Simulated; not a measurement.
# C₂F₂O (SMILES O=C(F)[C]F): what the fields show

Input

```
crystal:
  periodic: [false, false, false]
  atoms:
    - symbol: C
      position_ang: [-0.838920, -0.808873, 0.607534]
    - symbol: C
      position_ang: [0.252996, 0.225400, 0.512061]
    - symbol: F
      position_ang: [-1.427687, -0.891006, -0.558868]
    - symbol: F
      position_ang: [1.470246, -0.337069, 0.373083]
    - symbol: O
      position_ang: [0.080995, 1.384037, 0.737250]
basis:
  gaussian:
    orbitals: def2-TZVPD
hamiltonian:
  xc: pbe0
output: {forces: true, orbitals: {seedname: orbitals}}
```

Run with:

```sh
dft run input.yaml --threads 1 --pin off --max-ram 2610MiB --events-out events.jsonl --progress --plain --runs-dir runs
```

Geometry: B3LYP/6-31G*.

All numbers below come from an electronic-structure code, isolated molecule in a Gaussian basis; Kohn-Sham density functional theory, functional PBE0.

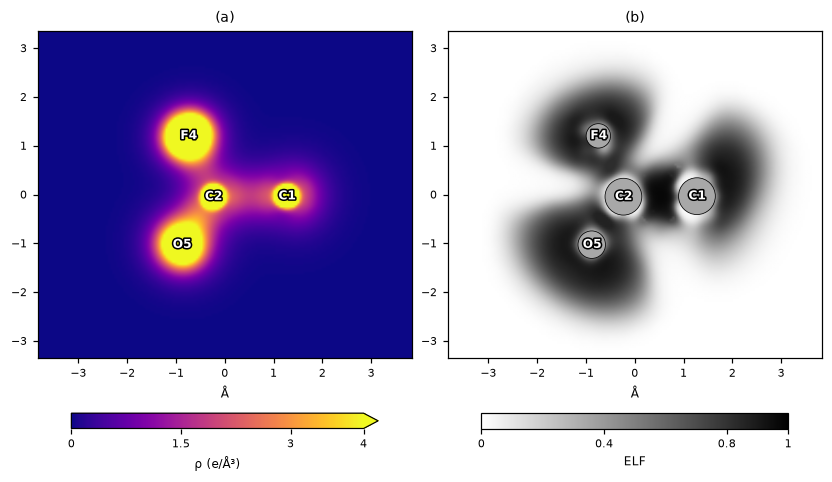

Figure 1. (a) electron density; (b) electron localisation function on the plane of atoms C1, C2 and F4. Grey discs cover the atomic cores in the ELF map.

Describe what can be read from this map.

Atoms in the plane: C, F and O. C–O (1.19 Å): the density is about 3.5 e/Å³ at the midpoint; the ELF peaks at about 0.85 between the atoms; a short, multiple covalent bond. C–C (1.51 Å): ρ is about 1.9 e/Å³ halfway; the ELF peaks at about 1 between the atoms (a shared electron pair). The ELF also peaks beside O5, C1 and F4, away from the bonds: lone-pair regions.

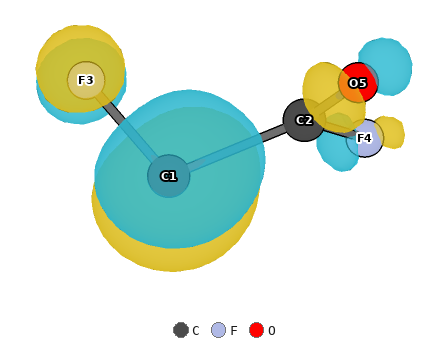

Figure 2. The LUMO at ±0.2 Å⁻³ᐟ² (yellow and cyan are the two phases), seen from one side.

What is the character of this orbital?

By Hirshfeld shares it lies mainly on C1 (about 70 %), F3 (about 15 %) and C2 (about 10 %). Its energy is −3.82 eV.

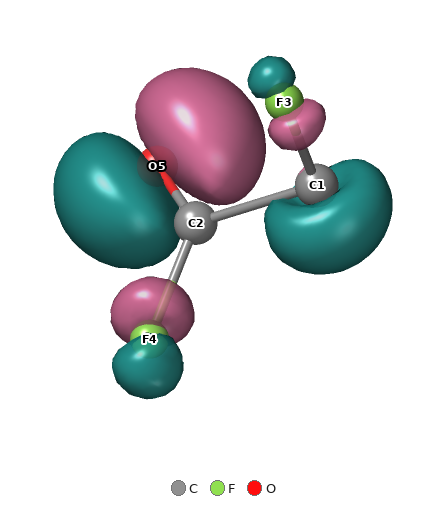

Figure 3. The HOMO−1 at ±0.2 Å⁻³ᐟ² (teal and pink are the two phases), seen at an oblique angle.

Where does this orbital lie, and at what energy?

It lies mainly on O5 (about 65 %), C1 (about 15 %), C2 (about 10 %) and F4 (about 10 %). Its energy is −10.59 eV.

Timing: the run behind this (5 atoms in its input) took 10 s of wall time on one thread of Intel Xeon at 2.5 GHz (Skylake/Cascade Lake). The host was shared with other jobs. The program was a development build.
